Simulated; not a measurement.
# Formation energy of Pt_B in BN

Pt on a B site (Pt_B) in BN (P6₃mc), in a supercell of 128 atoms, by r²SCAN. Formation energies are given with chemical potentials of the pure elements. For B that is the B-rich limit. Other conditions shift all charge states alike, by an amount that depends on the compounds of Pt too. The solid line is the lowest formation energy, dotted lines continue each charge state, and the slope is the charge.

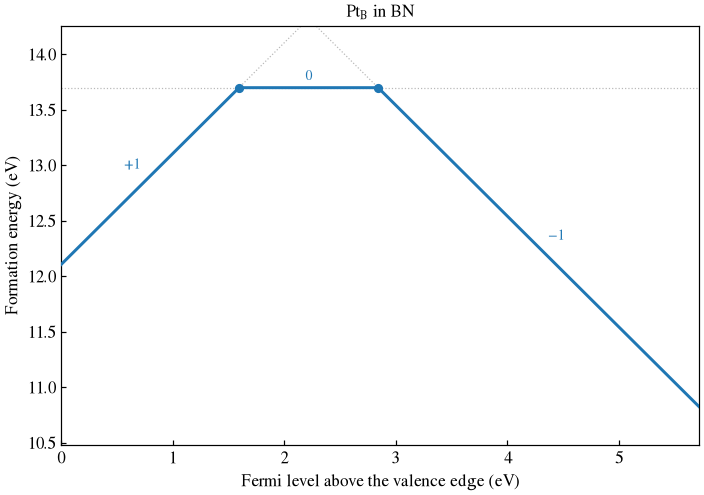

As the Fermi level rises through the gap, the lowest state goes +1 → 0 → −1. The transition levels are ε(+1/0) = 1.60 eV and ε(0/−1) = 2.84 eV above the valence edge.

Charge states from +1 to −1 were run. The corrections for finite cell size reach 0.73 eV. The gap is 5.72 eV in r²SCAN, as a rule still less than the measured one. The chemical potential of Pt is that of the pure element; where a compound with the host's elements holds it more firmly, the true limit is lower, which raises all these energies alike and leaves the levels alone.

Unless a measurement is named, the values are calculated.

Wall times in the study that this comes from, which may hold more runs than are used here, all on 4 threads of Intel Xeon 6975P-C (Granite Rapids), shared host:

| run | level | formula | atoms | charge | k-mesh | cutoff | runs | wall time |
| --- | --- | --- | --- | --- | --- | --- | --- | --- |
| relaxation of atoms | r2SCAN | B63PtN64 | 128 | -1 to +1 | 1×1×1 | 500 eV | 2 | 2.5 to 3.1 min each |
| relaxation of atoms | r2SCAN, spin-polarised | B63PtN64 | 128 | -1 to +1 | 1×1×1 | 500 eV | 3 | 4.2 to 7.8 min each |
| relaxation of atoms | r2SCAN | BN | 16 | 0 | 2×2×2 | 500 eV | 1 | 1.9 s |
| SCF and bands | r2SCAN | BN | 4 | 0 | 12×12×7 | 500 eV | 2 | 2.2 to 2.4 s each |
| SCF, from a saved state | r2SCAN | B63PtN64 | 128 | -1 to +1 | 2×2×2 | 500 eV | 2 | 78 to 82 s each |
| SCF, from a saved state | r2SCAN, spin-polarised | B63PtN64 | 128 | 0 | 2×2×2 | 500 eV | 4 | 2.9 to 4.3 min each |
| SCF and fields at the nuclei, from a saved state | r2SCAN, spin-polarised | B63PtN64 | 128 | -1 to +1 | 2×2×2 | 500 eV | 3 | 2.9 to 3.1 min each |
| SCF | r2SCAN | BN | 16 | 0 | 4×4×4 | 500 eV | 1 | 2.3 s |
| place-levels (post-processing) | r2SCAN | B63PtN64 | 128 | 0 | – | – | 1 | 0.67 s |

Each time is that of one step. Some steps read the files of earlier runs, which need not all be listed here.
